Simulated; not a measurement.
# Band structure of honeycomb ZnS monolayer in an electric field

Honeycomb ZnS monolayer; a = 3.870 Å in the plane. Computed with PBE (a plane-wave cutoff of 420 eV and 12 × 12 × 1 k-points). The field stands at right angles to the layer. Each panel has its zero at its own valence-band top.

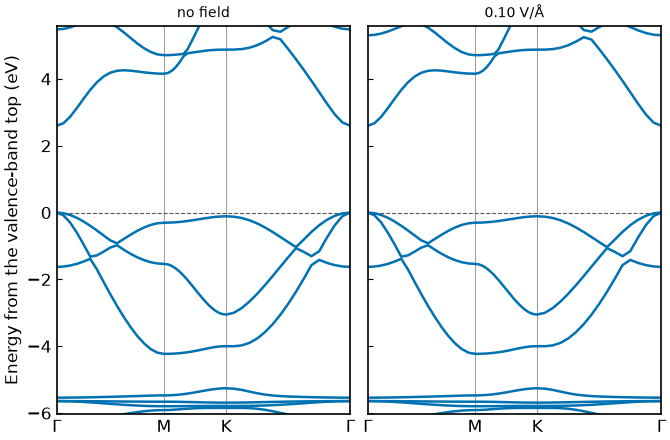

```
   field  gap on the path (eV)  smallest vertical gap (eV)  valence top  conduction bottom
no field                  2.60                        2.60            Γ                  Γ
0.10 V/Å                  2.60                        2.60            Γ                  Γ
```

The gap on this path changes by less than 0.01 eV. Gaps from PBE tend to fall short of measured ones, often by a third or more.

What the underlying runs cost (PBE-D3(BJ), ZnS, 2 atoms, k-mesh 12×12×1, cutoff 420 eV), all on 2 threads of Intel Xeon Platinum 8559C (Emerald Rapids), shared host:

| run | wall time |
| --- | --- |
| SCF, bands and DOS | 3.6 s |
| SCF and bands | 3.5 s |
